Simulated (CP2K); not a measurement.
# A workflow on C3H4F4 (SMILES FCC(F)C(F)F)

Wanted: a geometry optimisation (AM1), then vibrational wavenumbers of C3H4F4. 

The results are computed with CP2K 2026.2.

## 1. The structure to begin with

C3H4F4: 11 atoms, total charge 0, spin state singlet. As SMILES, `FCC(F)C(F)F`. All atoms were displaced at random from a relaxed shape. The run starts from this shape.

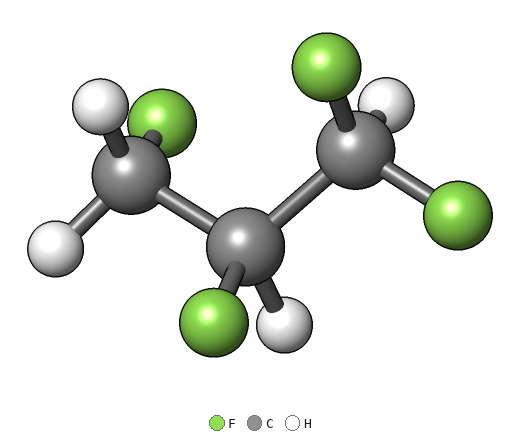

The structure, seen from a chosen angle (fluorine green, carbon grey, hydrogen white).

## 2. A geometry optimisation at AM1 (run 1)

run.inp reads:

```
&GLOBAL
   PROJECT run
   RUN_TYPE GEO_OPT
   PRINT_LEVEL LOW
&END GLOBAL

&FORCE_EVAL
   METHOD QS
   &DFT
      # Quickstep
      &QS
         METHOD AM1
         EPS_DEFAULT 1.0E-10
         &SE
            &COULOMB
               CUTOFF [angstrom] 50
               RC_RANGE [angstrom] 0
            &END COULOMB
            &EXCHANGE
               CUTOFF [angstrom] 50
               RC_RANGE [angstrom] 0
            &END EXCHANGE
         &END SE
      &END QS
      &POISSON
         PERIODIC NONE
         POISSON_SOLVER ANALYTIC
      &END POISSON
      # self-consistent field
      &SCF
         SCF_GUESS ATOMIC
         EPS_SCF 1.0E-07
         MAX_SCF 100
         ADDED_MOS 2
         &DIAGONALIZATION
            ALGORITHM STANDARD
         &END DIAGONALIZATION
         &MIXING
            METHOD DIRECT_P_MIXING
            ALPHA 0.4
         &END MIXING
      &END SCF
      # extra output
      &PRINT
         &MOMENTS
            PERIODIC F
            REFERENCE COM
            MAX_MOMENT 1
         &END MOMENTS
         &MULLIKEN OFF
         &END MULLIKEN
         &HIRSHFELD OFF
         &END HIRSHFELD
      &END PRINT
   &END DFT
   &SUBSYS
      # vacuum box
      &CELL
         ABC 16.3 15.5 15.1
         PERIODIC NONE
      &END CELL
      &COORD
         F      7.257458     9.491424     6.973807
         C      6.938286     8.387414     7.499466
         C      7.996490     7.312774     7.174528
         F      7.613908     6.008576     7.555434
         C      9.377056     7.779182     7.738778
         F      9.384576     7.791292     9.082401
         F     10.315376     6.839110     7.405911
         H      6.877414     8.397654     8.632069
         H      5.984625     7.935772     7.143410
         H      8.126040     7.162258     6.017599
         H      9.704065     8.654884     7.355271
      &END COORD
   &END SUBSYS
&END FORCE_EVAL

&MOTION
   &GEO_OPT
      OPTIMIZER BFGS
      MAX_ITER 100
      MAX_FORCE 1.0E-04
      RMS_FORCE 6.7E-05
   &END GEO_OPT
   # extra output
   &PRINT
      &TRAJECTORY
         &EACH
            GEO_OPT 1
         &END EACH
      &END TRAJECTORY
      &FORCES ON
         &EACH
            GEO_OPT 1
         &END EACH
      &END FORCES
      &RESTART OFF
      &END RESTART
      &RESTART_HISTORY OFF
      &END RESTART_HISTORY
   &END PRINT
&END MOTION
```

On the command line:

```bash
$ OMP_NUM_THREADS=1 cp2k.psmp -i run.inp > run.out 2>&1
```

Standard output:

```text
CP2K| version string:                                       CP2K version 2026.2
 CP2K| Input file name                                                   run.inp

 GLOBAL| Basis set file name                                           BASIS_SET
 GLOBAL| Potential file name                                           POTENTIAL
 GLOBAL| Coordinate file name                                      __STD_INPUT__
 GLOBAL| Method name                                                        CP2K
 GLOBAL| Project name                                                        run
 GLOBAL| Run type                                                        GEO_OPT
 GLOBAL| FFT library                                                       FFTW3
 GLOBAL| Diagonalization library                                       ScaLAPACK
 GLOBAL| Global print level                                                  LOW
 GLOBAL| Total number of message passing processes                             1
 GLOBAL| Number of threads for this process                                    1
 GLOBAL| CPU model name                                 Intel(R) Xeon(R) 6975P-C

 GENERATE|  Preliminary Number of Bonds generated:                             0
 GENERATE|  Achieved consistency in connectivity generation.

                                   2008 - 2015

 SEMIEMPIRICAL|                             Coulomb Integral cutoff/taper values
 SEMIEMPIRICAL| Cutoff [a.u.]                                             94.486
 SEMIEMPIRICAL| Taper  [a.u.]                                             94.486
 SEMIEMPIRICAL| Range  [a.u.]                                              0.000

 SEMIEMPIRICAL|                            Exchange Integral cutoff/taper values
 SEMIEMPIRICAL| Cutoff [a.u.]                                             94.486
 SEMIEMPIRICAL| Taper  [a.u.]                                             94.486
 SEMIEMPIRICAL| Range  [a.u.]                                              0.000

 TOTAL NUMBERS AND MAXIMUM NUMBERS

  Total number of            - Atomic kinds:                                   3
                             - Atoms:                                         11
                             - Shell sets:                                    18
                             - Shells:                                        18
                             - Primitive Cartesian functions:                108
                             - Cartesian basis functions:                     32
                             - Spherical basis functions:                     32

  Maximum angular momentum of the orbital basis functions:                     1

 SCF PARAMETERS         Density guess:                                    ATOMIC
                        --------------------------------------------------------
                        max_scf:                                             100
                        max_scf_history:                                       0
                        max_diis:                                              4
                        --------------------------------------------------------
                        eps_scf:                                        1.00E-07
                        eps_scf_history:                                0.00E+00
                        eps_diis:                                       1.00E-01
                        eps_eigval:                                     1.00E-05
                        --------------------------------------------------------
                        level_shift [a.u.]:                             0.000000
                        added MOs                                         2    0
                        --------------------------------------------------------
                        Mixing method:                           DIRECT_P_MIXING
                        --------------------------------------------------------
                        No outer SCF

 BFGS| Use rational function optimization for step estimation:                NO
 BFGS| Use model Hessian for initial guess:                                  YES
 BFGS| Restart Hessian:                                                       NO
 BFGS| Trust radius:                                                       0.472

 *******************************************************************************
 ***                     STARTING GEOMETRY OPTIMIZATION                      ***
 ***                                   BFGS                                  ***
 *******************************************************************************

 Extrapolation method: initial_guess

 Number of electrons:                                                         44
 Number of occupied orbitals:                                                 22
 Number of molecular orbitals:                                                24

 Number of orbital functions:                                                 32
 Number of independent orbital functions:                                     32

 SCF WAVEFUNCTION OPTIMIZATION

[... 34 lines left out ...]
 SE_DIPOLE| Moment [a.u.]           0.47386900      -0.59687480       0.42155693
[... 57 lines left out ...]
 SE_DIPOLE| Dipole type                                             non-periodic
[... 24 lines left out ...]
 OPT| RMS step size is converged                                              NO
[... 53 lines left out ...]
  Heat of formation [kcal/mol]:                              -212.87833842873343
[... 25 lines left out ...]
 OPT| Convergence limit for RMS step size                           0.0015000000
[... 51 lines left out ...]
  Total energy [eV]:                                        -2381.03696476199684
[... 25 lines left out ...]
 OPT| Maximum step size is converged                                          NO
[... 47 lines left out ...]
  *** SCF run converged in    14 steps ***
[... 31 lines left out ...]
 OPT| Convergence limit for maximum step size                       0.0030000000
[... 31 lines left out ...]
  Step     Update method      Time    Convergence         Total energy    Change
[... 37 lines left out ...]
 OPT| Total energy [hartree]                                      -87.5016858928
[... 22 lines left out ...]
 OPT| RMS gradient is converged                                               NO
[... 48 lines left out ...]
 SE_DIPOLE| Derivative [a.u.]       0.00000000       0.00000000       0.00000000
[... 28 lines left out ...]
 OPT| Convergence limit for RMS gradient                            0.0000670000
[... 46 lines left out ...]
 SE_DIPOLE| Moment [Debye]          1.24708088      -1.09589836       1.17107829
[... 26 lines left out ...]
 OPT| Maximum gradient is converged                                           NO
[... 48 lines left out ...]
 SE_DIPOLE| Moment [a.u.]           0.49618609      -0.43473236       0.45202789
[... 26 lines left out ...]
 OPT| Convergence limit for maximum gradient                        0.0001000000
[... 48 lines left out ...]
 SE_DIPOLE| Dipole type                                             non-periodic
[... 24 lines left out ...]
 OPT| RMS step size is converged                                              NO
[... 49 lines left out ...]
  Heat of formation [kcal/mol]:                              -214.55365708172107
[... 25 lines left out ...]
 OPT| Convergence limit for RMS step size                           0.0015000000
[... 47 lines left out ...]
  Total energy [eV]:                                        -2381.04690325355432
[... 25 lines left out ...]
 OPT| Maximum step size is converged                                          NO
[... 45 lines left out ...]
  *** SCF run converged in    12 steps ***
[... 31 lines left out ...]
 OPT| Convergence limit for maximum step size                       0.0030000000
[... 31 lines left out ...]
  Step     Update method      Time    Convergence         Total energy    Change
[... 36 lines left out ...]
 OPT| Total energy [hartree]                                      -87.5019520630
[... 22 lines left out ...]
 OPT| RMS gradient is converged                                               NO
[... 46 lines left out ...]
 SE_DIPOLE| Derivative [a.u.]       0.00000000       0.00000000       0.00000000
[... 28 lines left out ...]
 OPT| Convergence limit for RMS gradient                            0.0000670000
[... 45 lines left out ...]
 SE_DIPOLE| Moment [Debye]          1.21503359      -1.23101575       0.88933863
[... 26 lines left out ...]
 OPT| Maximum gradient is converged                                           NO
[... 48 lines left out ...]
 SE_DIPOLE| Moment [a.u.]           0.47715294      -0.49371315       0.33258219
[... 26 lines left out ...]
 OPT| Convergence limit for maximum gradient                        0.0001000000
[... 49 lines left out ...]
 SE_DIPOLE| Dipole type                                             non-periodic
[... 24 lines left out ...]
 OPT| RMS step size is converged                                              NO
[... 51 lines left out ...]
  Heat of formation [kcal/mol]:                              -214.68194204860441
[... 25 lines left out ...]
 OPT| Convergence limit for RMS step size                           0.0015000000
[... 47 lines left out ...]
  Total energy [eV]:                                        -2381.05042253849888
[... 25 lines left out ...]
 OPT| Maximum step size is converged                                          NO
[... 42 lines left out ...]
  *** SCF run converged in     9 steps ***
[... 6 lines left out ...]
  Total energy [eV]:                                        -2381.05042634294614

  Atomic reference energy [eV]:                              2371.74091253602955
  Heat of formation [kcal/mol]:                              -214.68250544538088

 SE_DIPOLE| Dipole type                                             non-periodic
 SE_DIPOLE| Moment [a.u.]           0.47907560      -0.49233270       0.33613096
 SE_DIPOLE| Moment [Debye]          1.21768860      -1.25138478       0.85435960
 SE_DIPOLE| Derivative [a.u.]       0.00000000       0.00000000       0.00000000

 ENERGY| Total FORCE_EVAL ( QS ) energy [hartree]            -87.501996917707601

 OPT| **************************************************************************
 OPT| Step number                                                             20
 OPT| Optimization method                                                   BFGS
 OPT| Total energy [hartree]                                      -87.5019969177
 OPT| Effective energy change [hartree]                            -0.0000001398
 OPT| Predicted energy change [hartree]                            -0.0000001048
 OPT| Scaling factor                                                0.0000000000
 OPT| Step size                                                     0.0009849201
 OPT| Trust radius                                                  0.4724315332
 OPT| Decrease in energy                                                     YES
 OPT| Used time [s]                                                        0.015
 OPT|
 OPT| Maximum step size                                             0.0009849201
 OPT| Convergence limit for maximum step size                       0.0030000000
 OPT| Maximum step size is converged                                         YES
 OPT|
 OPT| RMS step size                                                 0.0004718199
 OPT| Convergence limit for RMS step size                           0.0015000000
 OPT| RMS step size is converged                                             YES
 OPT|
 OPT| Maximum gradient                                              0.0000643091
 OPT| Convergence limit for maximum gradient                        0.0001000000
 OPT| Maximum gradient is converged                                          YES
 OPT|
 OPT| RMS gradient                                                  0.0000251963
 OPT| Convergence limit for RMS gradient                            0.0000670000
 OPT| RMS gradient is converged                                              YES
 OPT| **************************************************************************
 OPT| Estimated peak process memory after this step [MiB]                    188

 *******************************************************************************
 ***                    GEOMETRY OPTIMIZATION COMPLETED                      ***
 *******************************************************************************

 write_final_structure: Optimization converged, writing XYZ file gladly:
  run-FINAL-1_20.xyz

 write_final_structure: Optimization converged, writing CIF file gladly:
  run-FINAL-1_20.cif

 write_final_structure: Done!

                    Reevaluating energy at the minimum

 Extrapolation method: ASPC

 Number of electrons:                                                         44
 Number of occupied orbitals:                                                 22
 Number of molecular orbitals:                                                24

 Number of orbital functions:                                                 32
 Number of independent orbital functions:                                     32

 SCF WAVEFUNCTION OPTIMIZATION

  Step     Update method      Time    Convergence         Total energy    Change
  ------------------------------------------------------------------------------
     1 P_Mix/Diag. 0.40E+00    0.0     0.00045205       -87.5019954264 -8.75E+01
     2 P_Mix/Diag. 0.40E+00    0.0     0.00033226       -87.5019958569 -4.31E-07
     3 DIIS/Diag.  0.49E-04    0.0     0.00037850       -87.5019961839 -3.27E-07
     4 DIIS/Diag.  0.16E-04    0.0     0.00002782       -87.5019969124 -7.29E-07
     5 DIIS/Diag.  0.24E-04    0.0     0.00001899       -87.5019969054  6.97E-09
     6 DIIS/Diag.  0.19E-04    0.0     0.00006545       -87.5019969104 -4.97E-09
     7 DIIS/Diag.  0.26E-06    0.0     0.00000041       -87.5019969177 -7.33E-09
     8 DIIS/Diag.  0.11E-06    0.0     0.00000015       -87.5019969177 -1.09E-12
     9 DIIS/Diag.  0.51E-07    0.0     0.00000009       -87.5019969177 -2.13E-13

  *** SCF run converged in     9 steps ***

  Core-core repulsion energy [eV]:                           4662.30058215941062
  Core Hamiltonian energy [eV]:                             -3938.29070859145577
  Two-electron integral energy [eV]:                        -6210.12059982179744
  Electronic energy [eV]:                                   -7043.35100850235540

  Total energy [eV]:                                        -2381.05042634294387

  Atomic reference energy [eV]:                              2371.74091253602955
  Heat of formation [kcal/mol]:                              -214.68250544532739

 SE_DIPOLE| Dipole type                                             non-periodic
 SE_DIPOLE| Moment [a.u.]           0.47907601      -0.49233259       0.33613114
 SE_DIPOLE| Moment [Debye]          1.21768964      -1.25138451       0.85436005
 SE_DIPOLE| Derivative [a.u.]       0.00000000       0.00000000       0.00000000

 ENERGY| Total FORCE_EVAL ( QS ) energy [hartree]            -87.501996917707473

 MEMORY| Estimated peak process memory [MiB]                                 189

 -------------------------------------------------------------------------------
 -                                                                             -
 -                                T I M I N G                                  -
 -                                                                             -
 -------------------------------------------------------------------------------
 SUBROUTINE                       CALLS  ASD         SELF TIME        TOTAL TIME
                                MAXIMUM       AVERAGE  MAXIMUM  AVERAGE  MAXIMUM
 CP2K                                 1  1.0    0.003    0.003    0.406    0.406
 cp_geo_opt                           1  2.0    0.000    0.000    0.400    0.400
 geoopt_bfgs                          1  3.0    0.003    0.003    0.400    0.400
 cp_eval_at                          22  4.0    0.002    0.002    0.385    0.385
 qs_forces                           21  5.0    0.001    0.001    0.370    0.370
 qs_energies                         22  6.0    0.001    0.001    0.349    0.349
 scf_env_do_scf                      22  7.0    0.000    0.000    0.316    0.316
 scf_env_do_scf_inner_loop          253  8.0    0.010    0.010    0.316    0.316
 qs_scf_new_mos                     253  9.0    0.002    0.002    0.226    0.226
 calculate_dm_sparse                274 10.0    0.001    0.001    0.130    0.130
 cp_dbcsr_plus_fm_fm_t              274 11.0    0.002    0.002    0.129    0.129
 dbcsr_multiply_generic             274 12.0    0.006    0.006    0.096    0.096
 rebuild_ks_matrix                  274  9.7    0.000    0.000    0.076    0.076
 build_se_fock_matrix               274 10.7    0.002    0.002    0.076    0.076
 qs_ks_update_qs_env                253  9.0    0.001    0.001    0.064    0.064
 -------------------------------------------------------------------------------

 -------------------------------------------------------------------------------
```

It took 1.3 s on 1 thread of Intel Xeon 6975P-C (Granite Rapids), shared host; peak memory 0.19 GiB.

Step by step:

```tsv
step	energy from the first frame kept (eV)	largest force (eV/Å)
1	0.0000	1.4553
2	-0.0333	1.1881
3	-0.0980	0.3433
4	-0.1002	0.2944
5	-0.1030	0.0674
6	-0.1036	0.0349
7	-0.1039	0.0360
8	-0.1045	0.0600
9	-0.1049	0.0637
10	-0.1059	0.0769
11	-0.1080	0.1053
12	-0.1092	0.1023
13	-0.1103	0.0761
14	-0.1108	0.0415
15	-0.1111	0.0420
16	-0.1112	0.0683
17	-0.1114	0.0319
18	-0.1115	0.0168
19	-0.1115	0.0058
20	-0.1115	0.0043
21	-0.1115	0.0043
```

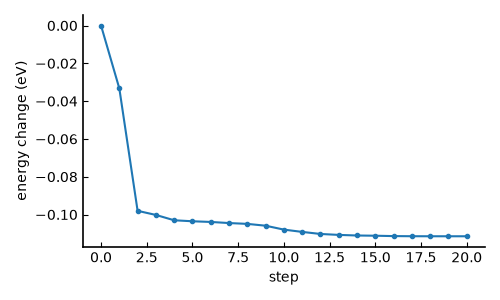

Energy along the run.

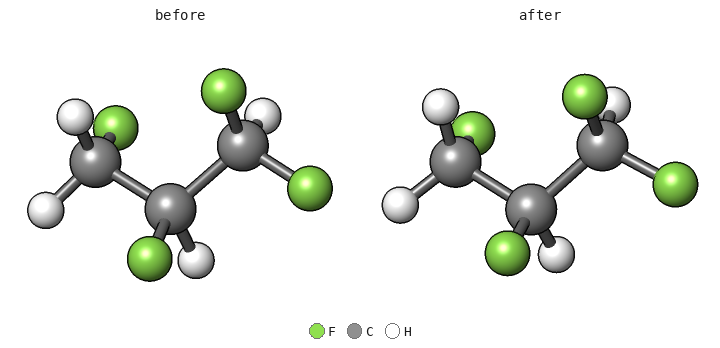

Before and after, at one scale.

After the run. Bond lengths: F1–C2 1.378 Å, C2–C3 1.550 Å, C3–F4 1.378 Å, C3–C5 1.569 Å, C5–F6 1.374 Å, C5–F7 1.374 Å, C2–H8 1.125 Å, C2–H9 1.124 Å, C3–H10 1.127 Å, C5–H11 1.132 Å. Some angles: F1–C2–C3 110.9°, C2–C3–F4 110.2°, C2–C3–C5 108.9°, F4–C3–C5 111.7°, C3–C5–F6 112.6°, C3–C5–F7 111.8°, F6–C5–F7 103.3°, F1–C2–H8 109.4°, F1–C2–H9 109.3°, C3–C2–H8 109.2°.

[end of part 1 of 2]
